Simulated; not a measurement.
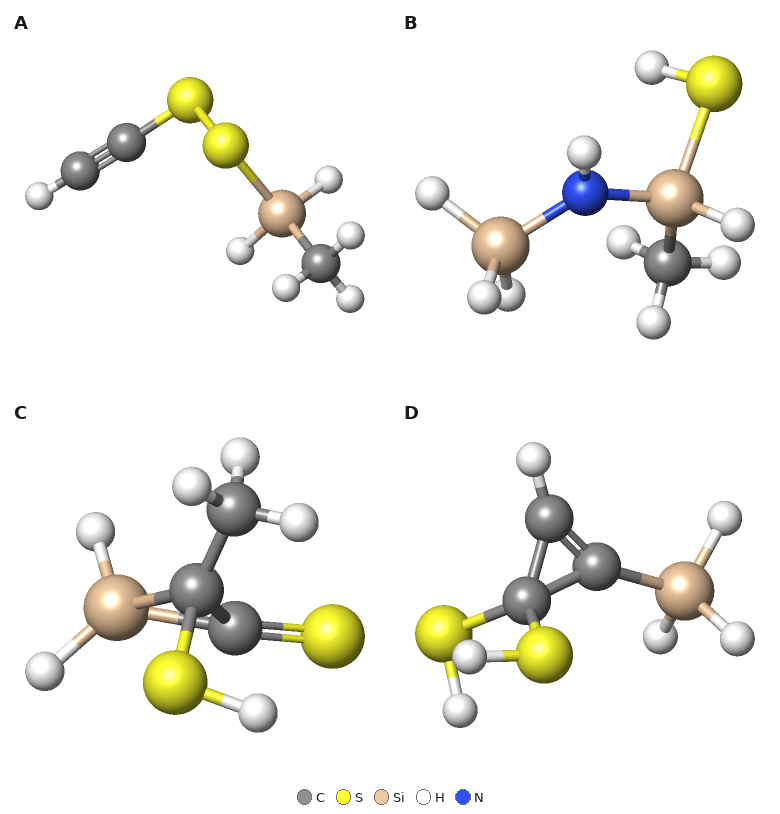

Source: calculation with the program.

**Match each picture to its SMILES.**
(1) [SiH3]C1=CC1(S)S
(2) C[Si@@H](S)N[SiH3]
(3) C#CSS[SiH2]C
(4) C[C@@]1(S)[SiH2]C1=S

A is (3), B is (2), C is (4), D is (1).

Cost: 4 timed runs behind this (inputs of 12 to 14 atoms) took 11 to 45 s of wall time each, on 2 threads of AMD EPYC 7R13, plus one NVIDIA H100 GPU for 3 of the runs. The hosts and some GPUs were shared, and the program was a development build.
